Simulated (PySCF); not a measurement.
The calculation's input:

```
{"job": {"kind": "nmr", "xc": "PBE0", "basis": "pcSseg-2"}, "charge": 0, "multiplicity": 1}
C     -0.223133     0.033775     0.082299
O      0.969299     0.327734    -0.488077
O     -0.099934    -1.038255     0.878760
F     -1.142601    -0.182931    -0.897614
Cl    -0.867189     1.396105     1.056778
H      0.846357     1.037958    -1.131063
H      0.560039    -1.619375     0.475348
```

Launched as:

```sh
OMP_NUM_THREADS=1 python cluster_run.py task.json out
```

Geometry: PBE0-D3(BJ)/def2-SVP.

Method: PySCF, PBE0/pcSseg-2, SCF density, gas phase, non-relativistic.

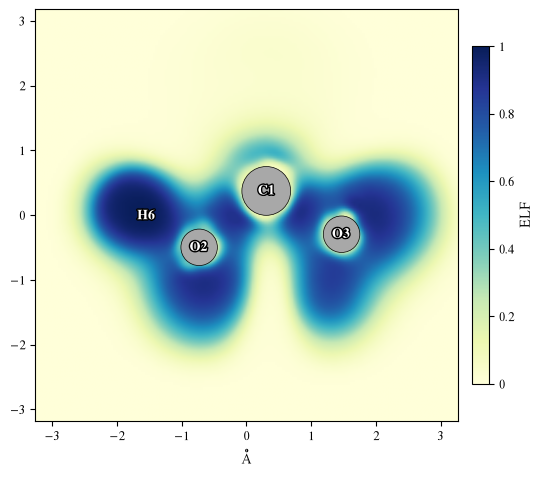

CH₂ClFO₂. ELF on the plane of atoms O2, C1 and O3. Grey discs cover the atomic cores.

Question: Read the bonding off the picture.

Answer: The plane passes through C, O and H nuclei.
C–O (1.34 Å): the ELF peaks at about 0.90 between the atoms: a shared but strongly polarised pair.
O–H (0.97 Å): the ELF climbs to about 1 towards the hydrogen, as it does in any bond to H; an ordinary covalent bond to hydrogen.
The ELF also peaks beside O2 and O3, away from the bonds: lone-pair regions.

Cost: the PBE0/pcSseg-2 NMR shielding run behind this (7 atoms in its input) took 42 s on one thread of Arm Neoverse N1, with a peak memory of 0.82 GiB. The host was shared, so the time is rough.
